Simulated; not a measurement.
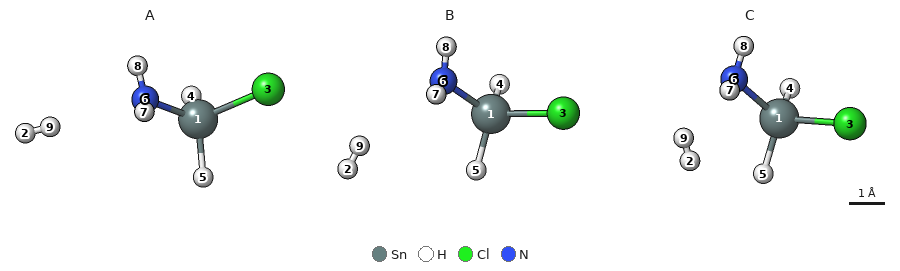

3 geometries from one relaxation of SnNH6Cl, in shuffled order. The picture is a ball-and-stick view, seen at a tilt.

The run was meant to prepare an end point of a later path (reaction) calculation, from a guessed geometry; whether the relaxed structure still is that end point isn't judged here.

Theory: RHF/def2-SVP. Set-up: no spin polarisation; force threshold 0.03 eV/Å; at most 50 steps.

> Put them in the order of the run, from the start to the converged end.

C, B, A. They are steps 0, 7, 30, at +31.6 kJ/mol, +1.76 kJ/mol relative to the last. H2 moves most after the best rigid fit: 2.04 Å. Largest moves by element: H 2.04 Å, Cl 1.17 Å, N 0.67 Å, Sn 0.55 Å. Some distances before and after: Sn1–N6 2.071 → 2.013 Å, H2–H9 0.710 → 0.748 Å, Sn1–H5 1.687 → 1.697 Å. Bond angles that change, for instance: H5–Sn1–N6 114.8° → 109.0°, Sn1–N6–H8 112.4° → 117.4°, Sn1–N6–H7 114.8° → 117.4°. The energy falls by 31.6 kJ/mol in 27 accepted moves (30 points after the start). The largest force component goes from 1.5 to 0.018 eV/Å. The line search rejected the trial steps at points 11, 17, 22 of the run, counted from 0. The forces were under the threshold at step 6 (counted from 0), but the run went on from there. The run took 35 s on 2 threads of AMD EPYC 7B13 (Zen 3) (shared host), peak memory 0.2 GiB.

Limits of the set-up: the start holds two separate molecules, 2.3 Å apart at their closest, whose relative position is a soft coordinate and is computed without a dispersion correction; Hartree-Fock leaves out electron correlation.
